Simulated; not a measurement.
# Calculations on TaHClF₄

Part 1: Relaxation

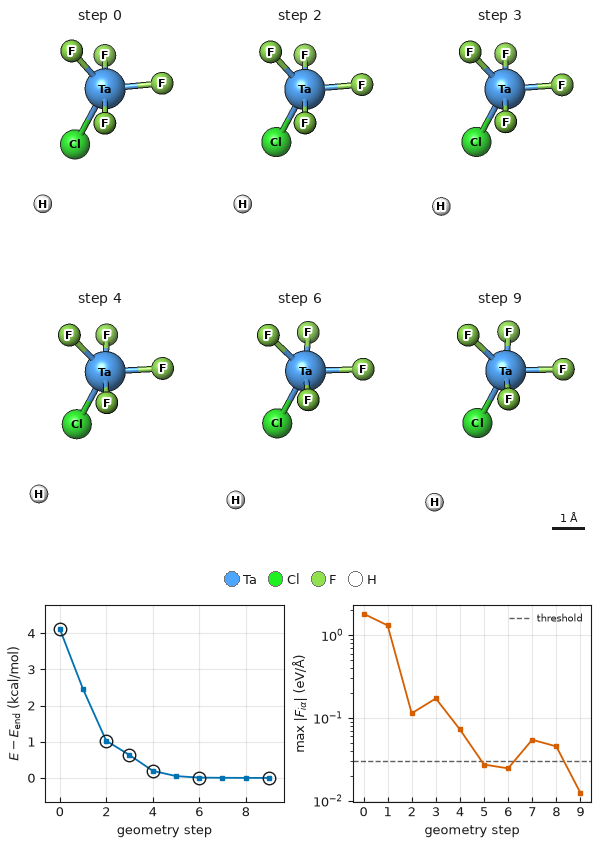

Frames of a relaxation of TaHClF4 (multiplicity 2), marked on the history of the run. Style: ball-and-stick. Shown from a free direction.

The run was meant to prepare an end point of a later path (reaction) calculation, from a guessed geometry; whether the relaxed structure still is that end point isn't judged here.

Computed with UKS PBE0-D4/def2-SVP.

The input:
```yaml
crystal:
  periodic: [false, false, false]
  atoms:
    - { symbol: Ta, position_ang: [-0.05714, 0.0, 0.0] }
    - { symbol: Cl, position_ang: [2.356074, 0.0, 0.0] }
    - { symbol: F, position_ang: [-0.030339, 0.0, 1.876052] }
    - { symbol: F, position_ang: [-0.030339, 0.0, -1.876052] }
    - { symbol: F, position_ang: [-0.99441, 1.592568, 0.0] }
    - { symbol: F, position_ang: [-0.99441, -1.592568, 0.0] }
    - { symbol: H, position_ang: [4.930564, 0.0, 0.0] }
magnetization:
  spin_polarized: true
  initial_magnetization: 1
basis:
  gaussian: { orbitals: def2-SVP }
hamiltonian:
  xc: pbe0
  dispersion: d4
relax:
  f_tol: 0.03
  max_steps: 50
```

Command:
```bash
dft run input.yaml --threads 4 --pin off --max-ram 5120MiB --backend cpu --events-out ev --progress --plain --runs-dir out
```

Describe the path.

H7 moves most after the best rigid fit: 0.67 Å. Largest moves by element: H 0.67 Å, F 0.30 Å, Cl 0.19 Å, Ta 0.05 Å. Among the contacts that change: Ta1–Cl2 2.413 → 2.272 Å, Ta1–F5 1.848 → 1.857 Å. Bond angles that change, for instance: F3–Ta1–F4 178.4° → 166.3°, F5–Ta1–F6 119.0° → 129.2°, Cl2–Ta1–F3 89.2° → 96.9°. After 9 geometry steps the energy has fallen by 4.13 kcal/mol. The largest force component goes from 1.8 to 0.012 eV/Å. The forces were under the threshold at step 5 (counted from 0), but the run went on from there. From step 0 to 2: Cl2 moves most (0.10 Å), energy −3.10 kcal/mol. From step 2 to 3: H7 moves most (0.11 Å), energy −0.39 kcal/mol. From step 3 to 4: H7 moves most (0.20 Å), energy −0.44 kcal/mol. From step 4 to 6: H7 moves most (0.26 Å), energy −0.19 kcal/mol. From step 6 to 9: H7 moves most (0.10 Å), energy −0.01 kcal/mol.

```json
{"step": "0", "E − E(0), kcal/mol": "0.00", "largest force component, eV/Å": "1.8157"}
{"step": "1", "E − E(0), kcal/mol": "-1.67", "largest force component, eV/Å": "1.3121"}
{"step": "2", "E − E(0), kcal/mol": "-3.10", "largest force component, eV/Å": "0.1138"}
{"step": "3", "E − E(0), kcal/mol": "-3.49", "largest force component, eV/Å": "0.1721"}
{"step": "4", "E − E(0), kcal/mol": "-3.93", "largest force component, eV/Å": "0.0727"}
{"step": "5", "E − E(0), kcal/mol": "-4.08", "largest force component, eV/Å": "0.0274"}
{"step": "6", "E − E(0), kcal/mol": "-4.12", "largest force component, eV/Å": "0.0247"}
{"step": "7", "E − E(0), kcal/mol": "-4.13", "largest force component, eV/Å": "0.0546"}
{"step": "8", "E − E(0), kcal/mol": "-4.13", "largest force component, eV/Å": "0.0454"}
{"step": "9", "E − E(0), kcal/mol": "-4.13", "largest force component, eV/Å": "0.0125"}
```

Limits of the set-up: the start holds two separate molecules, 2.6 Å apart at their closest, whose relative position is a soft coordinate.

Part 2: Relaxation

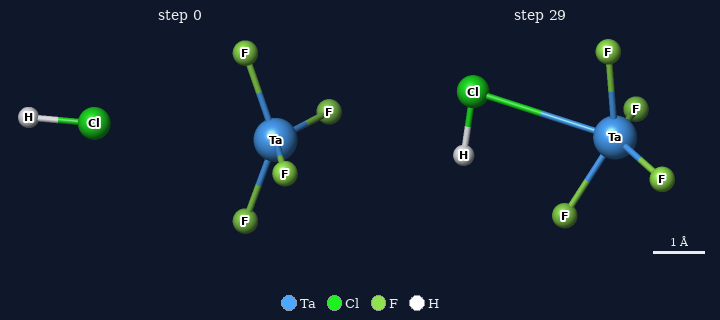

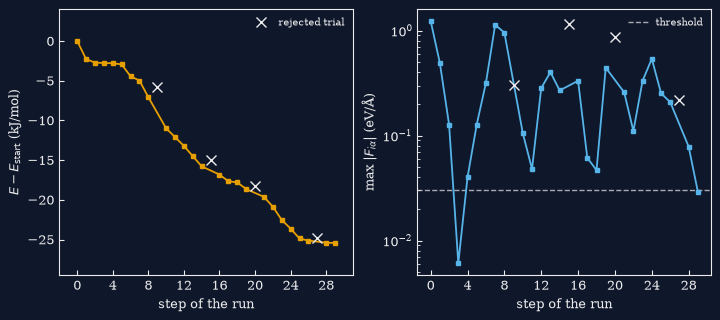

First and last geometry of a relaxation of TaHClF4 (multiplicity 2), with the history of the run. A ball-and-stick model, seen at a tilt.

The run was meant to prepare an end point of a later path (reaction) calculation, from a guessed geometry; whether the relaxed structure still is that end point isn't judged here.

Method: UKS PBE0-D4/def2-SVP. Settings: collinear spin; force threshold 0.03 eV/Å; at most 50 steps.

**What do the curves and the structures tell?**

It converged. Over 25 accepted moves (29 points after the start) the energy falls by 25.4 kJ/mol. The largest force component goes from 1.2 to 0.029 eV/Å. The line search rejected the trial steps at points 9, 15, 20, 27 of the run, counted from 0. The forces were under the threshold at step 3 (counted from 0), but the run went on from there. The largest move after the best rigid fit is that of the H atom, 1.66 Å. By element the largest moves are H 1.66 Å, F 1.07 Å, Cl 0.75 Å, Ta 0.41 Å. Some distances before and after: Cl–Ta 3.671 → 3.137 Å, Cl–H 1.330 → 1.292 Å, F–Ta 1.867 → 1.886 Å. Bond angles that change, for instance: F–Ta–F 140.0° → 136.0°, F–Ta–F 96.4° → 98.7°.

Limits of the set-up: the start holds two separate molecules, 3.5 Å apart at their closest, whose relative position is a soft coordinate.

Part 3: Path

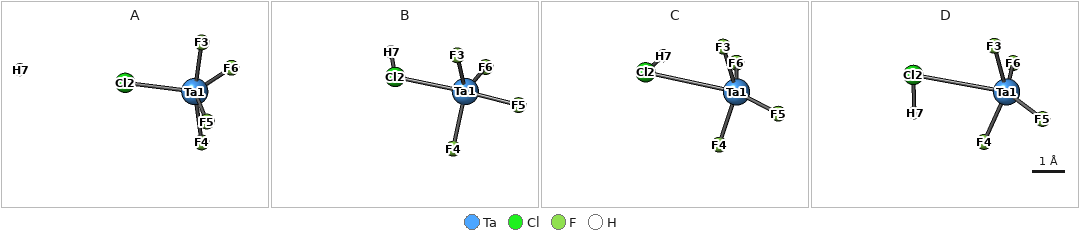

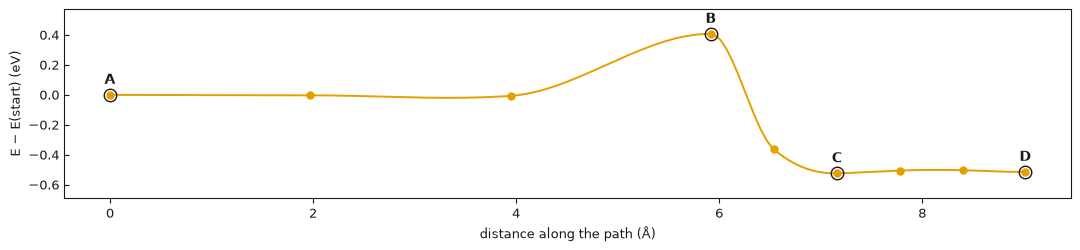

A nudged-elastic-band calculation for TaHClF4 (multiplicity 2), made up at the start of TaClF4 and H. Images are numbered from 0 (start) to 8 (end). Frames A to D are images 0, 3, 5, 8. The picture is a ball-and-stick view, seen at a tilt.

Method: UKS PBE0-D4/def2-SVP. Run with 7 movable images; climbing image; force threshold 0.05 eV/Å; iteration limit 60; starting path through a guess of the saddle point.

Question: What happens along the path, and what is the barrier?

Answer: The path has more than one stage, and so few images may leave a stage unresolved. Forming: Cl2–H7 (3.43 → 1.73 at the top → 1.29 Å). The highest point, image 3, lies 0.41 eV above the start and 0.92 eV above the end; the end is at −0.51 eV relative to the start. Image 5 lies below both ends, at −0.52 eV, which points to an intermediate minimum that so few images don't resolve. The band converged in 33 iterations. The largest component of the band force went from 7.8 to 0.047 eV/Å. The climbing image converged on the top of the path. Its vibrational analysis gives one imaginary mode (1052i cm⁻¹), as a transition state must have.

Limits of the set-up: the start holds two separate molecules, 3.4 Å apart at their closest, whose relative position is a soft coordinate.

Wall-clock times: PBE0-D4/def2-SVP relaxation (2 runs, 7 atoms), 38 s to 1.7 min each; PBE0-D4/def2-SVP vibrational analysis, 75 s; PBE0-D4/def2-SVP path search (7 atoms), 13 min. They ran on 4 threads of Intel Xeon Platinum 8375C (Ice Lake). Each time covers all that its run computed. The hosts were shared, so the times are rough. The program was a development build.
